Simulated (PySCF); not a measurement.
NMR shielding calculation of C$_{6}$H$_{9}$ClN$_{2}$O

System: C$_{6}$H$_{9}$ClN$_{2}$O, SMILES COCn1cnc(Cl)c1C.
Method: GIAO B97-2/cc-pVDZ NMR shielding, non-relativistic, gas phase (PySCF 2.14.0).

The geometry comes from this level: GFN2-xTB. Figures and captions count atoms from 1; the log counts them from 0 in places.

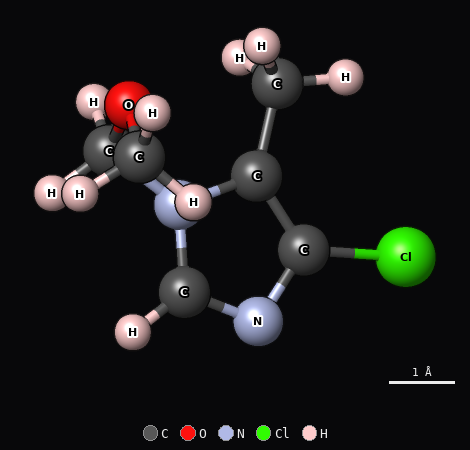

Fig. 1: The structure (ball-and-stick view, seen at a tilt).

Summary:

- outcome: converged
- total energy: −878.890359 hartree
- HOMO: −5.98 eV
- LUMO: 0.45 eV
- dipole moment: 4.42 D
- isotropic shielding, C: 63.3 to 188.1 ppm
- isotropic shielding, O: 289.4 ppm
- isotropic shielding, N: −1.5 to 87.7 ppm
- isotropic shielding, Cl: 834.0 ppm
- isotropic shielding, H: 25.0 to 30.0 ppm
- hardware: 1 CPU thread, shared host
- wall time: 26 s
- peak memory: 1 GiB

Input:
```
{"job": {"xc": "B97-2", "basis": "cc-pVDZ", "kind": "nmr", "pop": false}, "charge": 0, "multiplicity": 1}
C      2.424381    -0.352020     0.477160
O      1.551219    -1.056489    -0.381682
C      0.775071    -0.241605    -1.203689
N     -0.199668     0.526589    -0.472471
C     -0.168086     1.859323    -0.210669
N     -1.160265     2.239569     0.540909
C     -1.866929     1.108733     0.795116
Cl    -3.270176     1.127663     1.759299
C     -1.299457     0.019689     0.184840
C     -1.680496    -1.411851     0.167181
H      2.982324    -1.107201     1.025254
H      3.117067     0.272988    -0.097724
H      1.873212     0.278039     1.182621
H      1.399503     0.470149    -1.767516
H      0.265540    -0.919984    -1.896381
H      0.586053     2.514152    -0.598300
H     -2.466747    -1.579790     0.897924
H     -2.050878    -1.702270    -0.816786
H     -0.821472    -2.036433     0.407453
```

The first line tells a small driver script what to run in PySCF; the rest is the geometry in Å.

Launched with:
```bash
OMP_NUM_THREADS=1 python <driver script> task.json out
```

Log:
```
coarse grid: 16936 points
cycle   1  E = -878.7784063499  dE =  1.844e+00  |g| = 6.686e-01  |ddm| = 8.220e+00
cycle   2  E = -878.6382457693  dE =  1.402e-01  |g| = 1.075e+00  |ddm| = 2.277e+00
cycle   3  E = -878.8703546976  dE = -2.321e-01  |g| = 1.389e-01  |ddm| = 1.347e+00
cycle   4  E = -878.8735528874  dE = -3.198e-03  |g| = 7.162e-02  |ddm| = 2.701e-01
cycle   5  E = -878.8746612050  dE = -1.108e-03  |g| = 1.997e-02  |ddm| = 1.128e-01
cycle   6  E = -878.8747551200  dE = -9.392e-05  |g| = 4.726e-03  |ddm| = 3.654e-02
cycle   7  E = -878.8747596301  dE = -4.510e-06  |g| = 1.567e-03  |ddm| = 8.559e-03
final grid: 160536 points
cycle   8  E = -878.8903510460  dE = -4.669e-05  |g| = 5.754e-03  |ddm| = 6.894e-02
cycle   9  E = -878.8903442500  dE =  6.796e-06  |g| = 8.245e-03  |ddm| = 2.008e-02
cycle  10  E = -878.8903583454  dE = -1.410e-05  |g| = 1.015e-03  |ddm| = 1.136e-02
cycle  11  E = -878.8903585966  dE = -2.512e-07  |g| = 2.273e-04  |ddm| = 2.044e-03
cycle  12  E = -878.8903586063  dE = -9.709e-09  |g| = 1.342e-04  |ddm| = 5.189e-04
cycle  13  E = -878.8903586102  dE = -3.909e-09  |g| = 3.851e-05  |ddm| = 2.126e-04
cycle  14  E = -878.8903586105  dE = -3.081e-10  |g| = 1.141e-05  |ddm| = 6.348e-05
```

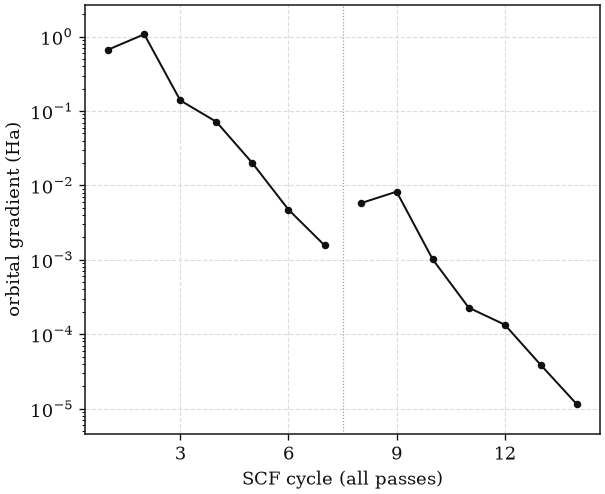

Fig. 2: Convergence of the self-consistent field: orbital gradient against the SCF cycle. The dotted line marks the change from a coarse to the final integration grid. The first 7 cycles use a coarse grid, the final grid takes over at cycle 8, and the field converges after 14 cycles in all.

```
converged SCF energy = -878.8903586105

GIAO shielding tensors (ppm)
atom      isotropic    diamagn.    paramagn.     s11        s22        s33       span
  0 C      144.610     246.477    -101.866    111.965    128.682    193.184     81.219
  1 O      289.359     392.772    -103.413    235.953    302.008    330.116     94.163
  2 C      121.676     249.198    -127.522     94.920    116.824    153.284     58.364
  3 N       87.730     322.599    -234.868      9.958     74.740    178.494    168.536
  4 C       70.195     261.318    -191.123      2.119     83.182    125.282    123.163
  5 N       -1.538     335.623    -337.162   -174.741    -54.474    224.601    399.342
  6 C       63.299     258.644    -195.346      6.891     88.990     94.015     87.124
  7 Cl     834.043    1147.942    -313.899    668.997    801.212   1031.921    362.925
  8 C       76.497     258.113    -181.616     11.944     77.750    139.796    127.852
  9 C      188.137     249.301     -61.165    178.590    188.055    197.765     19.175
 10 H       28.317      29.576      -1.259     24.351     25.995     34.605     10.255
 11 H       28.996      30.118      -1.122     25.430     26.308     35.248      9.818
 12 H       28.751      33.527      -4.776     24.003     28.870     33.381      9.378
 13 H       27.139      32.072      -4.933     22.126     27.511     31.779      9.653
 14 H       26.287      32.158      -5.871     22.620     26.188     30.053      7.433
 15 H       25.014      33.451      -8.437     21.526     25.497     28.019      6.493
 16 H       29.391      28.970       0.421     23.518     30.317     34.338     10.820
 17 H       29.950      29.607       0.344     25.570     27.322     36.960     11.390
 18 H       29.529      33.094      -3.564     23.419     29.956     35.213     11.794
```

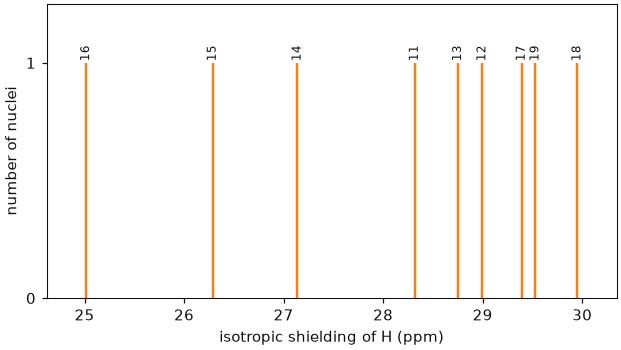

Fig. 3: Isotropic shieldings of the hydrogen nuclei in this fixed geometry, labelled by atom number; shielding grows to the right, so chemical shift grows to the left. The least shielded is H16 (25.0 ppm), the most shielded H18 (30.0 ppm).

Hardware: one thread of Intel Xeon 6985P-C. The machine was shared with other jobs.
